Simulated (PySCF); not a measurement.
**What a change does: excited-state calculation on C₃H₉Ga**

System: C₃H₉Ga, SMILES CC[CH2][GaH2].
Method of the first run: TDDFT PBE0/6-31G*, vertical, gas phase, core orbitals frozen in the response (PySCF 2.14.0).

The geometry comes from this level: PBE0-D3(BJ)/def2-SVP. Text and figures count atoms from 1; the logs count them from 0 in places.

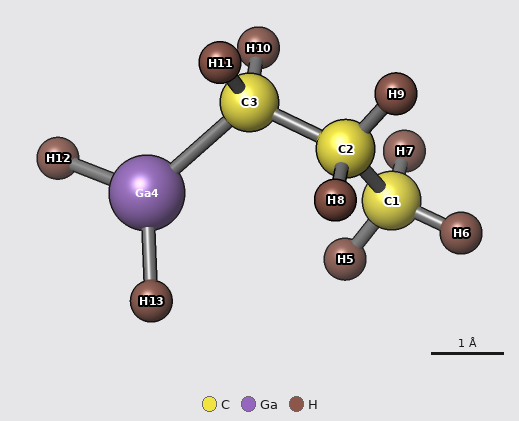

The structure as given in the input (ball-and-stick view, seen at a tilt; atoms are numbered from 1 in the order of the input). Sticks mark near contacts.

**Input, the first run**
```
{"job": {"kind": "uv", "xc": "PBE0", "basis": "6-31G*"}, "charge": 0, "multiplicity": 1}
C     -1.350168     0.280046    -1.014408
C     -0.849230    -0.335003     0.283432
C      0.605197    -0.790916     0.202174
Ga     1.923846     0.650327    -0.102505
H     -0.760288     1.173574    -1.286021
H     -2.402186     0.595928    -0.942834
H     -1.272410    -0.433742    -1.850879
H     -0.963364     0.400098     1.099181
H     -1.500198    -1.185792     0.554009
H      0.734231    -1.567318    -0.572756
H      0.916426    -1.275498     1.147927
H      3.352459     0.336078    -0.690746
H      1.572148     2.135314     0.301705
```

The first line tells a small driver script what to run in PySCF; the rest is the geometry in Å.

Command:
```bash
OMP_NUM_THREADS=1 python <driver script> task.json out
```

Hardware: 1 CPU thread, shared host.

**Output (the first run)**
```
coarse grid: 45208 points
cycle   1  E = -2043.8184280054  dE = -4.486e-01  |g| = 5.758e-01  |ddm| = 3.005e+00
cycle   2  E = -2043.7842392651  dE =  3.419e-02  |g| = 7.370e-01  |ddm| = 1.036e+00
cycle   3  E = -2043.8782122043  dE = -9.397e-02  |g| = 2.943e-02  |ddm| = 5.931e-01
cycle   4  E = -2043.8783772314  dE = -1.650e-04  |g| = 1.791e-02  |ddm| = 4.716e-02
cycle   5  E = -2043.8784585254  dE = -8.129e-05  |g| = 2.991e-03  |ddm| = 1.721e-02
cycle   6  E = -2043.8784607101  dE = -2.185e-06  |g| = 6.510e-04  |ddm| = 3.215e-03
final grid: 95264 points
cycle   7  E = -2043.8784512547  dE =  6.376e-10  |g| = 7.594e-04  |ddm| = 1.558e-03
cycle   8  E = -2043.8784511859  dE =  6.882e-08  |g| = 9.279e-04  |ddm| = 1.419e-03
cycle   9  E = -2043.8784513905  dE = -2.047e-07  |g| = 5.278e-05  |ddm| = 7.971e-04
cycle  10  E = -2043.8784513913  dE = -7.253e-10  |g| = 8.079e-06  |ddm| = 5.329e-05
converged SCF energy = -2043.8784513913

Static polarisability (au): isotropic 57.716, principal 47.983 56.370 68.794

Singlet excitations
state   eV       nm        f      main configurations
  1   4.6492    266.7   0.00122   H->L 0.99
  2   5.3677    231.0   0.00010   H-1->L 1.00
  3   6.9143    179.3   0.00038   H-2->L 0.98
  4   7.0968    174.7   0.00028   H-3->L 0.97
  5   7.5335    164.6   0.07536   H->L+1 0.66, H-4->L 0.29
  6   7.6329    162.4   0.10907   H-4->L 0.69, H->L+1 0.26
  7   8.2365    150.5   0.00364   H-1->L+1 0.97
  8   8.5205    145.5   0.13848   H->L+2 0.80, H-5->L 0.11
  9   8.5892    144.3   0.01387   H-5->L 0.67, H->L+3 0.27
 10   8.6665    143.1   0.05600   H->L+3 0.63, H-5->L 0.18, H->L+2 0.14

Triplet excitations (Tamm-Dancoff, eV): 4.3119 4.8917 6.6766 6.8228
```

The input of the second run differs as follows (lines with − go, lines with + come):
```diff
-"basis": "6-31G*"
+"basis": "aug-cc-pVDZ"
```

Predict how the results change.

The total energy of the second run is 163.7 kcal/mol lower, which measures the change of settings and not a stability. The HOMO goes from −7.40 to −7.48 eV. The LUMO goes from −1.30 to −1.40 eV. The strongest computed line goes from 8.52 to 7.41 eV (the strongest in each run, whichever transition that is). The SCF takes 11 iterations against 10. The basis functions go from 92 to 186.

**Output (the second run)**
```
coarse grid: 45208 points
cycle   1  E = -2044.0923160452  dE = -4.256e-01  |g| = 4.149e-01  |ddm| = 7.557e+00
cycle   2  E = -2044.0700755156  dE =  2.224e-02  |g| = 4.997e-01  |ddm| = 2.259e+00
cycle   3  E = -2044.1385866653  dE = -6.851e-02  |g| = 4.843e-02  |ddm| = 1.170e+00
cycle   4  E = -2044.1392050903  dE = -6.184e-04  |g| = 1.531e-02  |ddm| = 1.765e-01
cycle   5  E = -2044.1392602193  dE = -5.513e-05  |g| = 4.159e-03  |ddm| = 4.472e-02
cycle   6  E = -2044.1392644993  dE = -4.280e-06  |g| = 9.283e-04  |ddm| = 1.080e-02
final grid: 95264 points
cycle   7  E = -2044.1392498893  dE = -7.083e-08  |g| = 9.821e-04  |ddm| = 1.487e-02
cycle   8  E = -2044.1392497864  dE =  1.030e-07  |g| = 1.168e-03  |ddm| = 5.027e-03
cycle   9  E = -2044.1392501391  dE = -3.528e-07  |g| = 8.244e-05  |ddm| = 2.537e-03
cycle  10  E = -2044.1392501408  dE = -1.729e-09  |g| = 1.181e-05  |ddm| = 2.657e-04
cycle  11  E = -2044.1392501409  dE = -4.184e-11  |g| = 4.851e-06  |ddm| = 3.923e-05
converged SCF energy = -2044.1392501409

Static polarisability (au): isotropic 70.115, principal 60.095 68.433 81.818

Singlet excitations
state   eV       nm        f      main configurations
  1   4.6619    266.0   0.00141   H->L 0.99
  2   5.2968    234.1   0.00014   H-1->L 0.99
  3   6.4796    191.3   0.01221   H->L+1 0.96
  4   6.9060    179.5   0.00169   H-2->L 0.95
  5   6.9981    177.2   0.08478   H->L+2 0.84
  6   7.0656    175.5   0.00712   H->L+3 0.69, H->L+4 0.13, H-3->L 0.12
  7   7.1226    174.1   0.00795   H-3->L 0.81
  8   7.1877    172.5   0.00867   H->L+4 0.72, H->L+3 0.15
  9   7.3471    168.8   0.03198   H-1->L+1 0.92
 10   7.4112    167.3   0.11825   H->L+5 0.79

Triplet excitations (Tamm-Dancoff, eV): 4.3190 4.7887 6.2389 6.6293
```

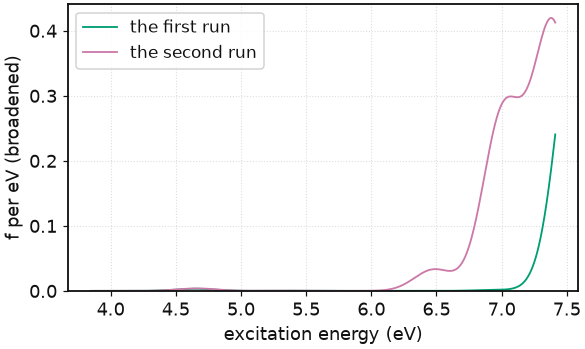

Absorption of the two runs from their computed states, each broadened by a Gaussian of 0.35 eV full width; the range ends where the shorter list of states ends.

**The two runs side by side**

```csv
quantity,the first run,the second run
outcome,converged,converged
total energy (hartree),−2043.878451,−2044.139250
HOMO (eV),−7.40,−7.48
LUMO (eV),−1.30,−1.40
dipole moment (D),0.91,0.91
lowest excitation (eV),4.65,4.66
SCF iterations,10,11
strongest computed line (eV),8.52,7.41
basis functions,92,186
wall time (shared host),9.3 s,28 s
```

For both runs: Spin–orbit coupling is left out, which matters for the heavy atoms.

Hardware used for the timed runs behind this: one thread of Arm Neoverse V2. The machines were shared with other jobs.
